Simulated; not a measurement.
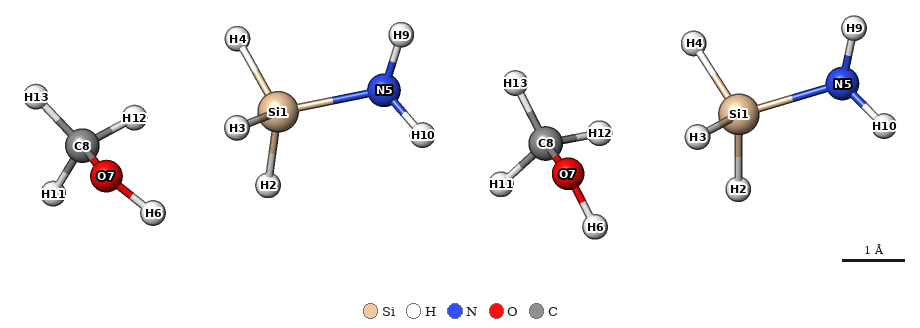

Two geometries of CH9NOSi, drawn at one scale. One is the start of a relaxation, the other its converged end. Style: ball-and-stick. Shown at a tilt.

All numbers below come from RKS PBE/def2-SVP. Set-up: no spin polarisation; force threshold 0.03 eV/Å; at most 50 steps.

Question: Which geometry has the lower energy?

Answer: The right one is the relaxed one. The run was meant to prepare an end point of a later path (reaction) calculation, from a guessed geometry; whether the relaxed structure still is that end point isn't judged here. The atom that moves furthest after the best rigid fit is H13 (0.38 Å). By element the largest moves are H 0.38 Å, N 0.11 Å, C 0.07 Å, Si 0.06 Å, O 0.06 Å. Some distances before and after: Si1–H2 1.455 → 1.508 Å. After 11 geometry steps the energy has fallen by 0.95 kcal/mol. Largest force component: 0.97 eV/Å at the start, 0.018 eV/Å at the end. Cost: 26 s on 2 threads of Arm Neoverse V1, on a shared host, peak memory 0.15 GiB.
